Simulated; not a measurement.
# States layer by layer in 1T-SrCl₂ monolayer

The density of states of 1T-SrCl₂ monolayer, projected onto the atoms of each layer (PBE-D3(BJ), 12 × 12 k-points in the plane). Symbols along the top name the layers, the dashed line is the valence edge. The brightest or darkest 1 % of values share one colour.

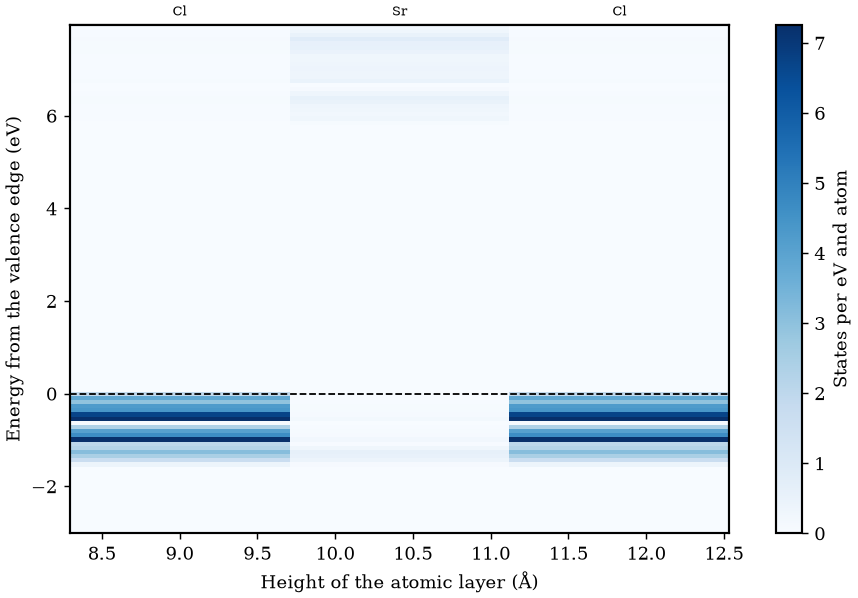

On this mesh of k-points the gap is 5.86 eV, and no layer has states in it. In the top 1 eV of the valence band the Cl layers at 9.0 and 11.8 Å have the most states per atom (4.34 per eV), in the lowest 1 eV of the conduction band the Sr layer at 10.4 Å (0.30). Whether such a sheet can be made isn't tested here.

Values given without a source come from calculations.

Cost of the run (SCF, bands and DOS, PBE-D3(BJ), SrCl2, 3 atoms, k-mesh 12×12×1, cutoff 420 eV): 36 s of wall time on 2 threads of Arm Neoverse V2, shared host.
